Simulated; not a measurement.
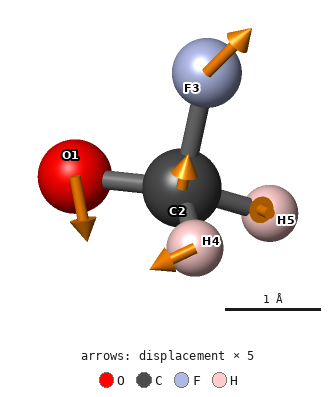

This is a relaxation of CH2FO (multiplicity 2) (coarse preliminary run). The starting structure is drawn; orange arrows show the displacements, magnified 5 times. The two geometries are superimposed by the best rigid fit.

The picture is a ball-and-stick view, seen from a free direction.

The start comes from a force field.

These are results of UKS PBE-D4/def2-SVP, not measurements.

Input
```yaml
crystal:
  periodic: [false, false, false]
  atoms:
    - {symbol: O, position_ang: [-1.069800, 0.200300, 0.739700]}
    - {symbol: C, position_ang: [-0.086400, 0.003600, -0.052500]}
    - {symbol: F, position_ang: [0.980100, -0.172200, 0.743300]}
    - {symbol: H, position_ang: [-0.015500, -0.878000, -0.692000]}
    - {symbol: H, position_ang: [0.241400, 0.772700, -0.779900]}
basis:
  gaussian: {orbitals: def2-SVP}
magnetization: {spin_polarized: true, initial_magnetization: 1}
hamiltonian: {xc: pbe, dispersion: d4}
relax: {f_tol: 0.03, max_steps: 200}
```

What happened in the run?

F3 moves most after the best rigid fit: 0.15 Å. Largest moves by element: F 0.15 Å, O 0.14 Å, H 0.11 Å, C 0.08 Å. Near-neighbour distances that change, for instance: C2–F3 1.342 → 1.391 Å, C2–H4 1.091 → 1.139 Å, C2–H5 1.108 → 1.139 Å, O1–C2 1.278 → 1.291 Å. Among the angles between lasting bonds that change: O1–C2–F3 105.3° → 118.0°, O1–C2–H4 122.5° → 110.5°, O1–C2–H5 121.8° → 110.5°. The energy falls by 0.601 eV in 5 accepted moves (6 points after the start). Largest force component: 3.7 eV/Å at the start, 0.0023 eV/Å at the end. The line search rejected the trial step at point 5 of the run, counted from 0.

A run of the calculation behind this (5 atoms in its input) needed 8.5 s (wall time) on 2 threads of AMD EPYC 7R13. The command was `dft run in.yaml --threads 2 --pin off --events-out ev --progress --plain --max-ram 20480MiB --backend cpu`. The host was shared with other jobs. The program was a development build.
